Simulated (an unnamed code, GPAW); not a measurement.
# A 9-layer slab of Pb(100): work function by functional and basis, part 2 of 3

Wanted: work functions and dipole of a 9-layer slab of Pb(100), with the cost of each level.

GPAW 26.7.0 and the unnamed code; unnamed-code plane waves; slab in vacuum with a dipole correction, relaxation (the session's first sound run).

So far: The starting structure; Relaxation.

### Step 2. Relaxation (continued)

The electrostatic potential energy of an electron (with the applied field's), less the Fermi level, planar mean oscillates, so the rows of the table below give means over windows of 2.54 Å about each position, cut where the curve ends. Its maxima inside the range that stand out by 2 % of the span (Å: eV): 9.2: -0.0178, 11.8: -0.156, 14.2: -0.0598, 16.7: 0.414, 19.2: 0.364, 21.8: 0.178, 24.5: 0.810, 27.0: -0.407. Its minima: 8.1: -9.77, 10.4: -9.82, 13.0: -9.86, 15.4: -9.83, 18.0: -9.72, 20.6: -9.82, 23.1: -9.81, 25.8: -9.78, 28.2: -9.78.

Table of electrostatic potential energy of an electron (with the applied field's), less the Fermi level, planar mean by z; means over each step:

```tsv
z (Å)	electrostatic potential energy of an electron (with the applied field's), less the Fermi level, planar mean (eV)
1.27	3.78
3.81	3.77
6.35	1.09
8.89	-5.58
11.43	-5.65
13.97	-5.65
16.51	-5.11
19.05	-5.13
21.59	-5.35
24.13	-4.62
26.67	-5.96
29.21	-2.05
31.75	3.77
34.29	3.80
```

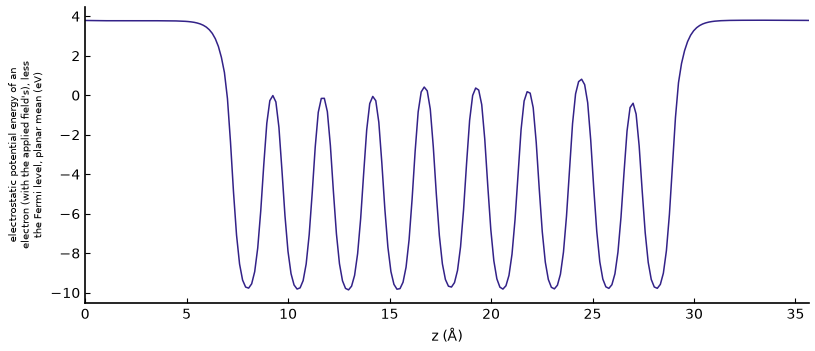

Electrostatic potential energy of an electron (with the applied field's), less the Fermi level, planar mean against z.

The valence density, planar mean oscillates, so the rows of the table below give means over windows of 2.54 Å about each position, cut where the curve ends. Its maxima inside the range that stand out by 2 % of the span (Å: e/Å³): 8.1: 0.933, 10.4: 0.938, 13.0: 0.940, 15.4: 0.931, 18.0: 0.935, 20.6: 0.939, 23.1: 0.938, 25.8: 0.938, 28.2: 0.939. Its minima: 9.2: 0.144, 11.8: 0.145, 14.2: 0.143, 16.7: 0.126, 19.2: 0.128, 21.8: 0.135, 24.5: 0.111, 27.0: 0.158.

Table of valence density, planar mean by z; means over each step:

```tsv
z (Å)	valence density, planar mean (e/Å³)
1.27	0
3.81	2.1e-4
6.35	0.102
8.89	0.467
11.43	0.469
13.97	0.471
16.51	0.439
19.05	0.442
21.59	0.453
24.13	0.410
26.67	0.490
29.21	0.305
31.75	8.6e-4
34.29	2.6e-6
```

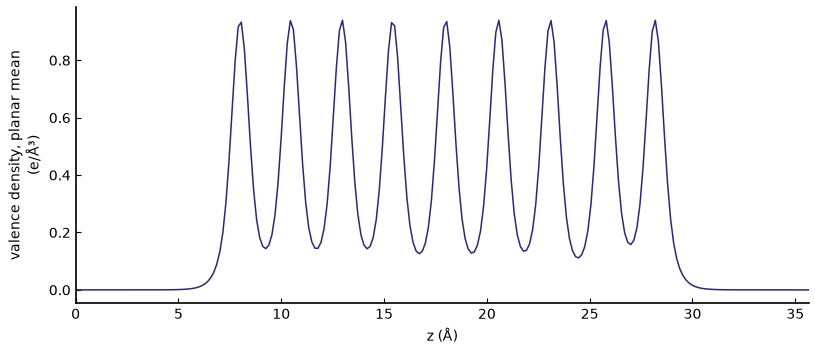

Valence density, planar mean against z.

The relaxation lowered the energy of the cell by 0.0449 eV.

### Step 3. Plane waves, PBE

With the geometry fixed, the planar mean of the potential gives the vacuum level on each side.

This step: GPAW, PAW setups; slab in vacuum (GPAW 26.7.0).

The input, run.py:

```python
import json
import numpy as np
from ase import Atoms
from gpaw import GPAW, PW

slab = Atoms(
    ['Pb', 'Pb', 'Pb', 'Pb', 'Pb', 'Pb', 'Pb', 'Pb', 'Pb'],
    positions=[
        [0.00000, 0.00000, 8.00000],
        [1.75009, 1.75009, 10.47500],
        [0.00000, 0.00000, 12.95000],
        [1.75009, 1.75009, 15.42500],
        [-0.00000, 0.00000, 18.00014],
        [1.75009, 1.75009, 20.56507],
        [0.00000, 0.00000, 23.09418],
        [1.75009, 1.75009, 25.77323],
        [0.00000, 0.00000, 28.17095]],
    cell=[[3.50018, 0.0, 0.0], [0.0, 3.50018, 0.0], [0.0, 0.0, 35.8]],
    pbc=[True, True, False])

slab.calc = GPAW(mode=PW(400), xc='PBE', kpts={'size': (9, 9, 1), 'gamma': True},
                 occupations={'name': 'fermi-dirac', 'width': 0.1}, nbands='140%',
                 convergence={'density': 1e-05}, maxiter=200,
                 poissonsolver={'dipolelayer': 'xy'},
                 symmetry={'tolerance': 1e-3}, txt='slab.txt')
result = {}
energy = slab.get_potential_energy()
fermi = slab.calc.get_fermi_level()
v = slab.calc.get_electrostatic_potential().mean((0, 1)) - fermi
n = slab.calc.get_pseudo_density().mean((0, 1))
L = slab.cell[2, 2]
z = np.arange(len(v)) * L / len(v)
low, high = slab.positions[:, 2].min(), slab.positions[:, 2].max()
below, above = np.interp([low - 5.8, high + 5.8], z, v)
slopes = [np.interp(x, z, np.gradient(v, z)) for x in (low - 5.8, high + 5.8)]
eps = np.array([[slab.calc.get_eigenvalues(k, s) for k in range(len(slab.calc.get_ibz_k_points()))]
                for s in range(slab.calc.get_number_of_spins())]) - fermi
top, bottom = eps[eps < 0].max(), eps[eps > 0].min()
dipole = slab.get_dipole_moment()[2]
print(f'energy {energy:.4f} eV, Fermi level {fermi:.4f} eV, dipole {dipole:.5f} e A')
print(f'potential 5.8 A off the faces, from the Fermi level: lower {below:.4f} eV, upper {above:.4f} eV')
print(f'slope of the potential there: lower {slopes[0]:.5f}, upper {slopes[1]:.5f} eV/A')
print(f'nearest levels on the mesh: {top:.4f} and {bottom:.4f} eV')
print('magnetic moment', round(slab.get_magnetic_moment(), 3))
result.update(energy=energy, fermi=fermi, dipole=dipole, below=below, above=above, slopes=slopes, edges=[top, bottom],
              z=z.tolist(), v=v.tolist(), n=n.tolist(), positions=slab.positions.tolist(),
              forces=slab.get_forces(apply_constraint=False).tolist(), moments=slab.get_magnetic_moments().tolist())
json.dump(result, open('result.json', 'w'))
```

On the command line:

```bash
$ OMP_NUM_THREADS=1 OPENBLAS_NUM_THREADS=1 python run.py
```

Numbers of over 12 decimals in the logs are rounded to 6 here.

What it wrote:

```text
energy -33.0762 eV, Fermi level 3.3134 eV, dipole -0.00166 e A
potential 5.8 A off the faces, from the Fermi level: lower 3.7945 eV, upper 3.8215 eV
slope of the potential there: lower -0.00022, upper 0.00015 eV/A
nearest levels on the mesh: -0.0056 and 0.0624 eV
magnetic moment 0.0
```

Numbers from this step:

| Quantity | Value |
| --- | --- |
| dipole along the normal | -0.001661 e·Å |
| levels nearest the Fermi level on the mesh | -0.005569, 0.06237 eV from the Fermi level |
| upper work function | 3.821 eV |
| lower work function | 3.794 eV |

The electrostatic potential energy of an electron (without an applied field's), less the Fermi level, planar mean oscillates, so the rows of the table below give means over windows of 2.56 Å about each position, cut where the curve ends. Its maxima inside the range that stand out by 2 % of the span (Å: eV): 9.3: -0.0307, 11.7: -0.0950, 14.2: -0.0604, 16.7: 0.434, 19.2: 0.275, 21.8: 0.213, 24.4: 0.835, 27.0: -0.423. Its minima: 8.0: -18.5, 10.5: -18.2, 13.0: -18.4, 15.4: -18.5, 18.0: -18.4, 20.6: -18.5, 23.1: -18.5, 25.8: -18.5, 28.1: -18.4.

The electrostatic potential energy of an electron (without an applied field's), less the Fermi level, planar mean by z; means over each step:

```tsv
z (Å)	electrostatic potential energy of an electron (without an applied field's), less the Fermi level, planar mean (eV)
1.28	3.80
3.84	3.79
6.40	0.708
8.96	-7.82
11.52	-7.93
14.08	-7.98
16.64	-7.09
19.20	-7.15
21.76	-7.52
24.32	-6.26
26.88	-8.56
29.44	-1.88
32.00	3.80
34.56	3.82
```

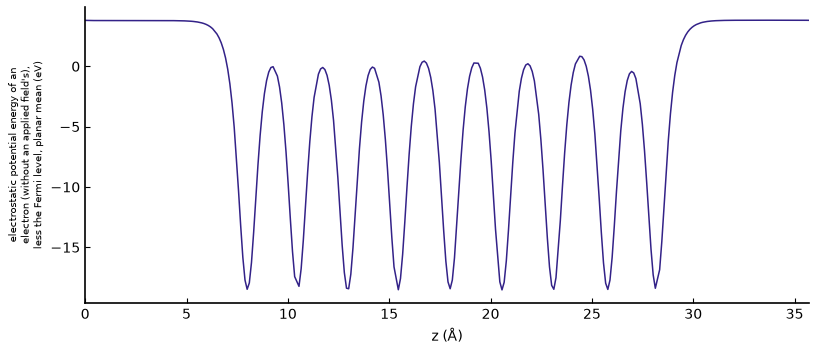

Electrostatic potential energy of an electron (without an applied field's), less the Fermi level, planar mean, plotted against z.

The pseudo valence density, planar mean oscillates, so the rows of the table below give means over windows of 2.45 Å about each position, cut where the curve ends. Its maxima inside the range that stand out by 2 % of the span (Å: e/Å³): 8.1: 1.00, 10.4: 1.04, 13.0: 1.03, 15.3: 1.01, 17.9: 0.998, 20.7: 0.992, 23.0: 1.01, 25.8: 1.04, 28.1: 1.04. Its minima: 9.2: 0.147, 11.7: 0.143, 14.3: 0.148, 16.6: 0.130, 19.2: 0.133, 21.7: 0.139, 24.5: 0.113, 27.1: 0.163.

Table of pseudo valence density, planar mean by z; means over each step:

```tsv
z (Å)	pseudo valence density, planar mean (e/Å³)
1.23	0
3.68	1.4e-4
6.12	0.0538
8.58	0.459
11.03	0.465
13.47	0.462
15.93	0.455
18.38	0.456
20.83	0.461
23.28	0.456
25.73	0.462
28.18	0.456
30.63	0.0119
33.08	3.9e-5
```

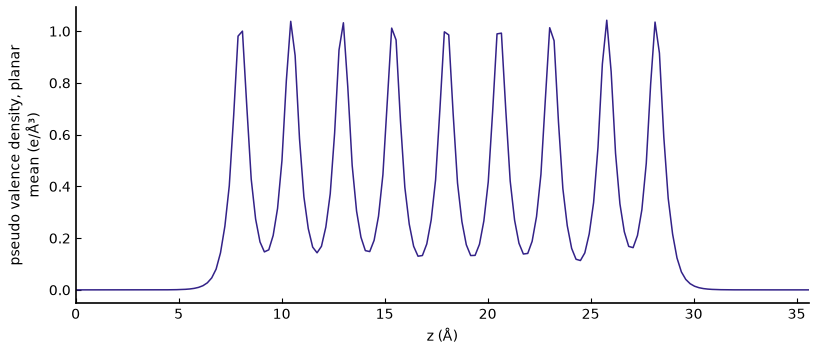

Pseudo valence density, planar mean against z.

Force by atom:

```tsv
atom	x (eV/Å)	y (eV/Å)	z (eV/Å)	size
Pb1	0.000	0.000	0.112	0.112
Pb2	0.000	0.000	-0.333	0.333
Pb3	0.000	0.000	0.134	0.134
Pb4	0.000	0.000	0.099	0.099
Pb5	0.000	0.000	0.005	0.005
Pb6	0.000	0.000	0.011	0.011
Pb7	0.000	0.000	-0.004	0.004
Pb8	0.000	0.000	0.018	0.018
Pb9	0.000	0.000	-0.037	0.037
```

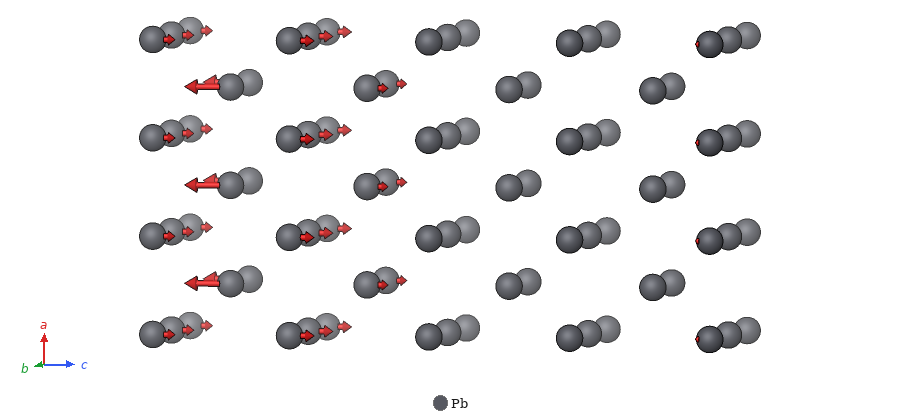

Force as arrows, the longest 0.333 eV/Å. 3×2×1 cells are drawn. Some periodic images of atoms are drawn too.

The potential is flat to 2.2e-4 eV/Å where it is read, so the vacuum is wide enough. The geometry is the other program's minimum; here the largest force on a free atom is 0.037 eV/Å.

### Step 4. Self-consistent run: xc = "RPBE"

The same geometry under RPBE, to see how far the functional moves the levels against the vacuum.

run.py: that of step 3 with these lines changed.

```diff
@@ -20,3 +20,3 @@
 
-slab.calc = GPAW(mode=PW(400), xc='PBE', kpts={'size': (9, 9, 1), 'gamma': True},
+slab.calc = GPAW(mode=PW(400), xc='RPBE', kpts={'size': (9, 9, 1), 'gamma': True},
                  occupations={'name': 'fermi-dirac', 'width': 0.1}, nbands='140%',
```

What it wrote:

```text
energy -29.6861 eV, Fermi level 3.4497 eV, dipole -0.00163 e A
potential 5.8 A off the faces, from the Fermi level: lower 3.6474 eV, upper 3.6739 eV
slope of the potential there: lower -0.00026, upper 0.00018 eV/A
nearest levels on the mesh: -0.0060 and 0.0008 eV
magnetic moment 0.0
```

This step gave:

| Property | Result |
| --- | --- |
| dipole along the normal | -0.001629 e·Å |
| levels nearest the Fermi level on the mesh | -0.006036, 8.44e-4 eV from the Fermi level |
| upper work function | 3.674 eV |
| lower work function | 3.647 eV |

The electrostatic potential energy of an electron (without an applied field's), less the Fermi level, planar mean oscillates, so the rows of the table below give means over windows of 2.56 Å about each position, cut where the curve ends. Its maxima inside the range that stand out by 2 % of the span (Å: eV): 9.3: -0.163, 11.7: -0.232, 14.2: -0.195, 16.7: 0.298, 19.2: 0.138, 21.8: 0.0769, 24.4: 0.695, 27.0: -0.555. Its minima: 8.0: -18.6, 10.5: -18.3, 13.0: -18.6, 15.4: -18.6, 18.0: -18.6, 20.6: -18.6, 23.1: -18.6, 25.8: -18.6, 28.1: -18.5.

The electrostatic potential energy of an electron (without an applied field's), less the Fermi level, planar mean by z; means over each step:

```tsv
z (Å)	electrostatic potential energy of an electron (without an applied field's), less the Fermi level, planar mean (eV)
1.28	3.65
3.84	3.64
6.40	0.560
8.96	-7.95
11.52	-8.05
14.08	-8.11
16.64	-7.22
19.20	-7.28
21.76	-7.65
24.32	-6.40
26.88	-8.69
29.44	-2.02
32.00	3.66
34.56	3.67
```

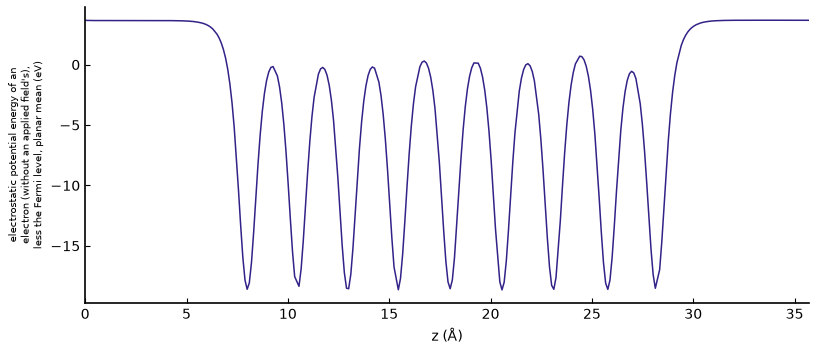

Electrostatic potential energy of an electron (without an applied field's), less the Fermi level, planar mean, plotted against z.

The pseudo valence density, planar mean oscillates, so the rows of the table below give means over windows of 2.45 Å about each position, cut where the curve ends. Its maxima inside the range that stand out by 2 % of the span (Å: e/Å³): 8.1: 1.00, 10.4: 1.04, 13.0: 1.03, 15.3: 1.01, 17.9: 0.998, 20.7: 0.993, 23.0: 1.01, 25.8: 1.04, 28.1: 1.04. Its minima: 9.2: 0.147, 11.7: 0.143, 14.3: 0.148, 16.6: 0.130, 19.2: 0.133, 21.7: 0.139, 24.5: 0.113, 27.1: 0.163.

The pseudo valence density, planar mean by z; means over each step:

```tsv
z (Å)	pseudo valence density, planar mean (e/Å³)
1.23	0
3.68	1.6e-4
6.12	0.0537
8.58	0.459
11.03	0.465
13.47	0.462
15.93	0.455
18.38	0.456
20.83	0.461
23.28	0.456
25.73	0.462
28.18	0.456
30.63	0.0119
33.08	4.4e-5
```

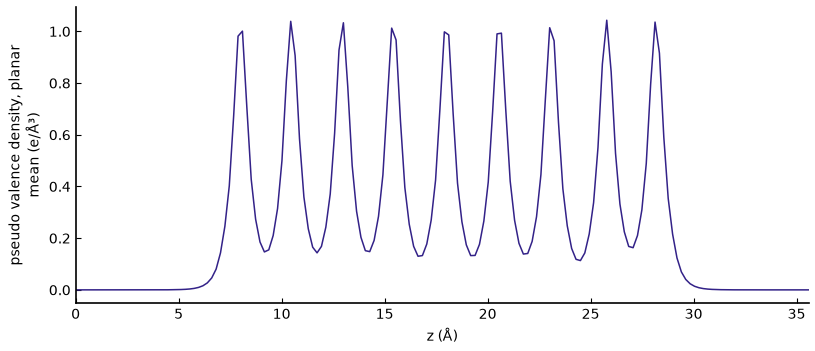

Pseudo valence density, planar mean, plotted against z.

Force by atom:

```tsv
atom	x (eV/Å)	y (eV/Å)	z (eV/Å)	size
Pb1	0.000	0.000	-0.005	0.005
Pb2	0.000	0.000	-0.342	0.342
Pb3	0.000	0.000	0.136	0.136
Pb4	0.000	0.000	0.105	0.105
Pb5	0.000	0.000	0.001	0.001
Pb6	0.000	0.000	0.008	0.008
Pb7	0.000	0.000	0.006	0.006
Pb8	0.000	0.000	0.003	0.003
Pb9	0.000	0.000	0.088	0.088
```

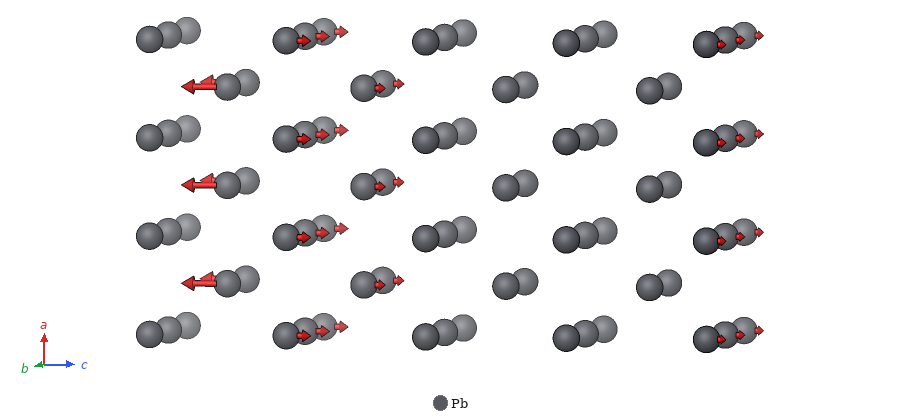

Force as arrows, the longest 0.342 eV/Å. 3×2×1 cells are drawn. Some periodic images of atoms are drawn too.

The upper face's work function is 3.674 eV, against 3.821 eV in the first plane-wave PBE run at this geometry.

### Step 5. Self-consistent run: xc = "revPBE"

The same geometry under revPBE, to see how far the functional moves the levels against the vacuum.

run.py: that of step 4 with these lines changed.

```diff
@@ -20,3 +20,3 @@
 
-slab.calc = GPAW(mode=PW(400), xc='RPBE', kpts={'size': (9, 9, 1), 'gamma': True},
+slab.calc = GPAW(mode=PW(400), xc='revPBE', kpts={'size': (9, 9, 1), 'gamma': True},
                  occupations={'name': 'fermi-dirac', 'width': 0.1}, nbands='140%',
```

What it wrote:

```text
energy -30.2780 eV, Fermi level 3.4210 eV, dipole -0.00167 e A
potential 5.8 A off the faces, from the Fermi level: lower 3.6606 eV, upper 3.6877 eV
slope of the potential there: lower -0.00025, upper 0.00018 eV/A
nearest levels on the mesh: -0.0068 and 0.0026 eV
magnetic moment 0.0
```

This step gave:

```yaml
dipole_along_the_normal: -0.001669 e·Å
levels_nearest_the_fermi_level_on_the_mesh: -0.006795, 0.002571 eV from the Fermi level
upper_work_function: 3.688 eV
lower_work_function: 3.661 eV
```

The electrostatic potential energy of an electron (without an applied field's), less the Fermi level, planar mean oscillates, so the rows of the table below give means over windows of 2.56 Å about each position, cut where the curve ends. Its maxima inside the range that stand out by 2 % of the span (Å: eV): 9.3: -0.126, 11.7: -0.194, 14.2: -0.158, 16.7: 0.336, 19.2: 0.176, 21.8: 0.114, 24.4: 0.734, 27.0: -0.518. Its minima: 8.0: -18.6, 10.5: -18.3, 13.0: -18.5, 15.4: -18.6, 18.0: -18.5, 20.6: -18.6, 23.1: -18.6, 25.8: -18.6, 28.1: -18.5.

The electrostatic potential energy of an electron (without an applied field's), less the Fermi level, planar mean by z; means over each step:

```tsv
z (Å)	electrostatic potential energy of an electron (without an applied field's), less the Fermi level, planar mean (eV)
1.28	3.66
3.84	3.65
6.40	0.590
8.96	-7.91
11.52	-8.02
14.08	-8.07
16.64	-7.18
19.20	-7.25
21.76	-7.62
24.32	-6.36
26.88	-8.65
29.44	-1.99
32.00	3.67
34.56	3.69
```

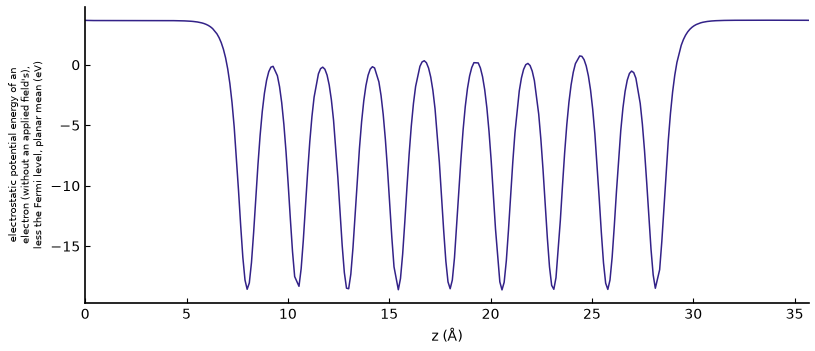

Electrostatic potential energy of an electron (without an applied field's), less the Fermi level, planar mean against z.

The upper face's work function is 3.688 eV, against 3.821 eV in the first plane-wave PBE run at this geometry.

### Step 6. Self-consistent run: xc = "vdW-DF2"

The same geometry under vdW-DF2, to see how far the functional moves the levels against the vacuum (the van der Waals functionals take revPBE setups).

run.py: that of step 5 with these lines changed.

```diff
@@ -20,3 +20,3 @@
 
-slab.calc = GPAW(mode=PW(400), xc='revPBE', kpts={'size': (9, 9, 1), 'gamma': True},
+slab.calc = GPAW(mode=PW(400), xc='vdW-DF2', kpts={'size': (9, 9, 1), 'gamma': True},
                  occupations={'name': 'fermi-dirac', 'width': 0.1}, nbands='140%',
```

What it wrote:

```text
energy -1540.6079 eV, Fermi level 3.2938 eV, dipole -0.00140 e A
potential 5.8 A off the faces, from the Fermi level: lower 4.2090 eV, upper 4.2324 eV
slope of the potential there: lower -0.00103, upper 0.00079 eV/A
nearest levels on the mesh: -0.0021 and 0.0615 eV
magnetic moment 0.0
```

This step gave:

- dipole along the normal: -0.001399 e·Å
- levels nearest the Fermi level on the mesh: -0.002138, 0.06151 eV from the Fermi level
- upper work function: 4.232 eV
- lower work function: 4.209 eV

The upper face's work function is 4.232 eV, against 3.821 eV in the first plane-wave PBE run at this geometry.

### Step 7. Self-consistent run: xc = "LDA"

The same geometry under LDA, to see how far the functional moves the levels against the vacuum.

run.py: that of step 6 with these lines changed.

```diff
@@ -20,3 +20,3 @@
 
-slab.calc = GPAW(mode=PW(400), xc='vdW-DF2', kpts={'size': (9, 9, 1), 'gamma': True},
+slab.calc = GPAW(mode=PW(400), xc='LDA', kpts={'size': (9, 9, 1), 'gamma': True},
                  occupations={'name': 'fermi-dirac', 'width': 0.1}, nbands='140%',
```

What it wrote:

```text
energy -38.9549 eV, Fermi level 2.9641 eV, dipole -0.00169 e A
potential 5.8 A off the faces, from the Fermi level: lower 4.1043 eV, upper 4.1317 eV
slope of the potential there: lower -0.00019, upper 0.00012 eV/A
nearest levels on the mesh: -0.0149 and 0.0026 eV
magnetic moment 0.0
```

This step gave:

```yaml
dipole_along_the_normal: -0.001685 e·Å
levels_nearest_the_fermi_level_on_the_mesh: -0.01493, 0.002648 eV from the Fermi level
upper_work_function: 4.132 eV
lower_work_function: 4.104 eV
```

The upper face's work function is 4.132 eV, against 3.821 eV in the first plane-wave PBE run at this geometry.

(Continued in part 3 of 3.)

[Logs are printed without paths, hosts, clocks, repeated set-up lines and the standing remarks that a program may print on its own settings, such as how far it seeks lower states.]

[Hosts, paths, dates, database ids (printed as entryN), source tags and the programs' standing remarks are cut or masked in the printed files.]
